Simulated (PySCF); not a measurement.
# Run report: C3H12OSi2, NMR shielding calculation

The run: NMR shielding calculation of C3H12OSi2. Method and program: GIAO BP86/def2-SVP NMR shielding, non-relativistic, gas phase (PySCF 2.14.0).

The geometry comes from this level: GFN2-xTB. It belongs to a series of runs on one base structure; here: BP86/def2-SVP; grid level 3; aux def2-universal-jkfit. Figures and captions count atoms from 1; the log counts them from 0 in places.

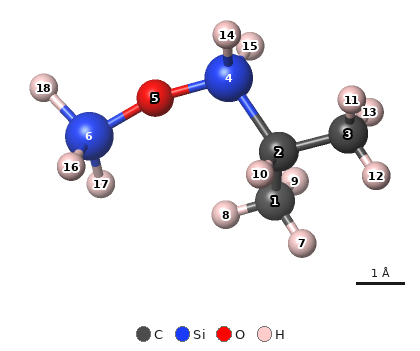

Figure 1. The structure (ball-and-stick view, seen at a tilt; atoms are numbered from 1 in the order of the input). Bond lengths as drawn: C–C 1.53 Å, C–H 1.09 to 1.10 Å, C–Si 1.91 Å, H–Si 1.46 Å and O–Si 1.62 Å.

### Results in brief

```json
{"quantity": "outcome", "value": "converged"}
{"quantity": "total energy", "value": "−775.527066 hartree"}
{"quantity": "HOMO", "value": "−6.50 eV"}
{"quantity": "LUMO", "value": "−0.35 eV"}
{"quantity": "dipole moment", "value": "0.88 D"}
{"quantity": "isotropic shielding, C", "value": "171.8 to 175.7 ppm"}
{"quantity": "isotropic shielding, Si", "value": "424.7 to 445.9 ppm"}
{"quantity": "isotropic shielding, O", "value": "323.1 ppm"}
{"quantity": "isotropic shielding, H", "value": "26.3 to 31.2 ppm"}
{"quantity": "hardware", "value": "1 CPU thread, shared host"}
{"quantity": "wall time", "value": "25 s"}
{"quantity": "peak memory", "value": "0.64 GiB"}
```

### Remarks

Settings chosen away from the usual ones: BP86/def2-SVP; grid level 3; aux def2-universal-jkfit.

### The input
```
{"job": {"kind": "nmr", "xc": "BP86", "basis": "def2-SVP", "pop": false, "scf": {"aux": "def2-universal-jkfit"}, "grid": 3}, "charge": 0, "multiplicity": 1}
C     -0.808774     1.408010    -0.605714
C     -1.024615    -0.023380    -0.115460
C     -2.421090    -0.504833    -0.501655
Si     0.317301    -1.208294    -0.774493
O      1.787252    -0.680028    -0.344268
Si     3.046018     0.177196     0.200487
H     -1.556836     2.079033    -0.183246
H      0.175750     1.768542    -0.315114
H     -0.885500     1.456366    -1.690515
H     -0.972012    -0.006721     0.980153
H     -2.596851    -1.514374    -0.137307
H     -3.185285     0.149830    -0.084007
H     -2.536369    -0.511992    -1.583502
H      0.188023    -2.537153    -0.174708
H      0.322662    -1.246757    -2.237790
H      2.973044     0.174325     1.660771
H      2.938617     1.537538    -0.328603
H      4.229906    -0.510988    -0.306207
```

The first line tells a small driver script what to run in PySCF; the rest is the geometry in Å.

Launch command:
```bash
OMP_NUM_THREADS=1 python <driver script> task.json out
```

### What the program printed
```
final grid: 212496 points
cycle   1  E = -775.3311973842  dE =  3.188e-01  |g| = 9.564e-01  |ddm| = 4.045e+00
cycle   2  E = -774.5919667561  dE =  7.392e-01  |g| = 2.085e+00  |ddm| = 3.310e+00
cycle   3  E = -775.5112106413  dE = -9.192e-01  |g| = 2.475e-01  |ddm| = 2.711e+00
cycle   4  E = -775.5231681899  dE = -1.196e-02  |g| = 1.231e-01  |ddm| = 3.835e-01
cycle   5  E = -775.5269043962  dE = -3.736e-03  |g| = 2.336e-02  |ddm| = 1.417e-01
cycle   6  E = -775.5270458888  dE = -1.415e-04  |g| = 8.901e-03  |ddm| = 3.682e-02
cycle   7  E = -775.5270654693  dE = -1.958e-05  |g| = 1.359e-03  |ddm| = 9.048e-03
cycle   8  E = -775.5270658953  dE = -4.260e-07  |g| = 2.965e-04  |ddm| = 1.939e-03
cycle   9  E = -775.5270659546  dE = -5.929e-08  |g| = 7.341e-05  |ddm| = 4.967e-04
cycle  10  E = -775.5270659534  dE =  1.267e-09  |g| = 1.784e-05  |ddm| = 1.299e-04
cycle  11  E = -775.5270659534  dE = -6.685e-11  |g| = 1.080e-05  |ddm| = 3.127e-05
converged SCF energy = -775.5270659534

GIAO shielding tensors (ppm)
atom      isotropic    diamagn.    paramagn.     s11        s22        s33       span
  0 C      172.105     247.587     -75.482    163.273    164.099    188.942     25.669
  1 C      171.773     249.039     -77.267    166.058    170.064    179.196     13.138
  2 C      175.657     244.915     -69.258    163.692    169.482    193.796     30.104
  3 Si     424.681     884.018    -459.337    385.902    420.135    468.006     82.104
  4 O      323.116     392.592     -69.477    235.346    355.977    378.024    142.678
  5 Si     445.880     881.707    -435.827    410.813    415.040    511.787    100.974
  6 H       30.549      30.958      -0.409     26.729     28.281     36.637      9.908
  7 H       30.281      34.374      -4.093     25.084     29.633     36.127     11.043
  8 H       30.950      32.041      -1.091     28.114     28.602     36.133      8.019
  9 H       30.505      34.759      -4.253     26.843     29.308     35.364      8.521
 10 H       30.774      29.844       0.930     26.043     28.784     37.494     11.451
 11 H       30.716      29.115       1.601     26.927     28.311     36.911      9.984
 12 H       31.199      30.081       1.118     27.584     29.403     36.610      9.026
 13 H       26.457      31.348      -4.891     22.393     25.723     31.254      8.861
 14 H       26.740      31.618      -4.878     23.038     26.019     31.162      8.125
 15 H       26.385      31.054      -4.669     22.958     24.793     31.405      8.447
 16 H       26.294      31.059      -4.765     22.540     25.578     30.765      8.225
 17 H       26.388      28.724      -2.336     22.699     24.594     31.871      9.172
```

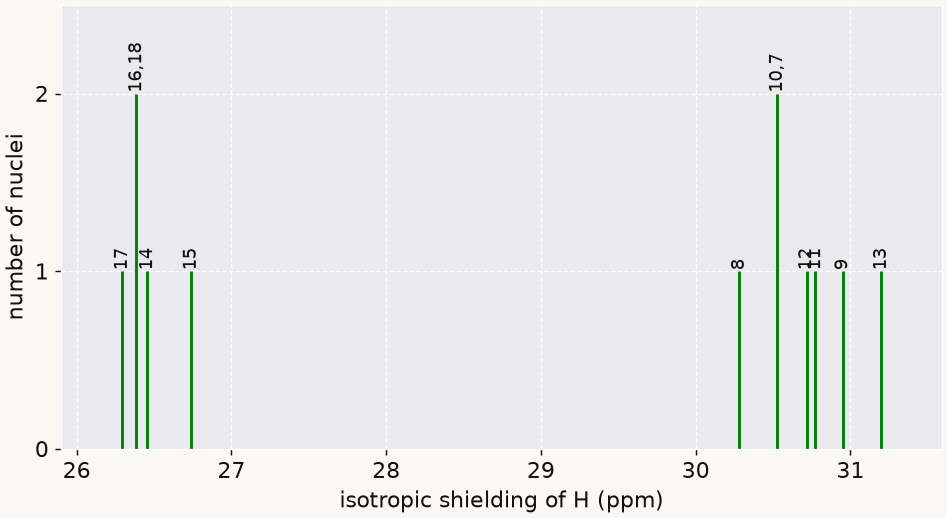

Figure 2. Isotropic shieldings of the hydrogen nuclei in this fixed geometry, labelled by atom number; shielding grows to the right, so chemical shift grows to the left. The least shielded is H17 (26.3 ppm), the most shielded H13 (31.2 ppm).

Hardware used: one thread of Arm Neoverse V2. The machine was shared with other jobs.
